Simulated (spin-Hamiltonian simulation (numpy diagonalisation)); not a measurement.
# EPR of a silicon-centred radical as the crystal turns

Each point is a computed resonance of a silicon-centred radical at 9.4 GHz for one direction of the field in the zx plane. Spin S = 1/2; g = 2.0038, 2.0042 and 2.0016 along x, y and z. Nuclei are left out.

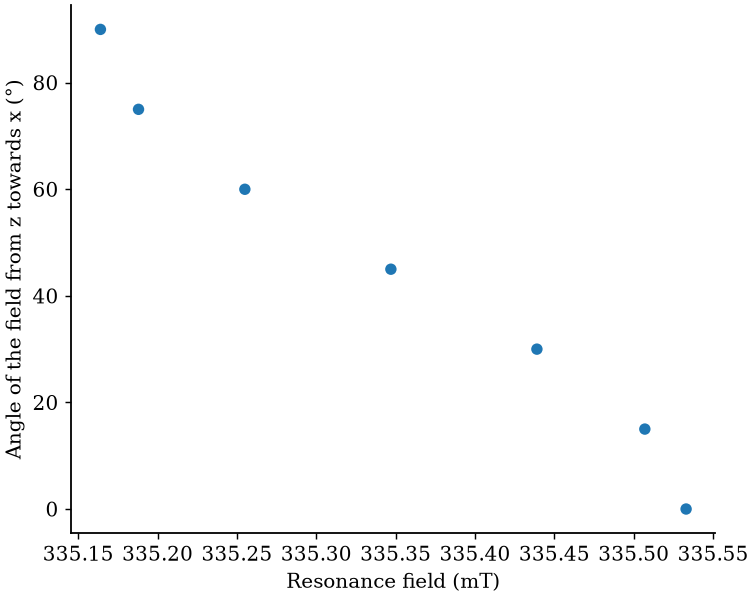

A spin 1/2 has one line at each angle. It sits at 335.5 mT with the field along z and at 335.2 mT along x, which gives g = 2.002 and 2.004 by hν = g μ_B B. In between g follows g² = gz² cos²θ + gx² sin²θ.
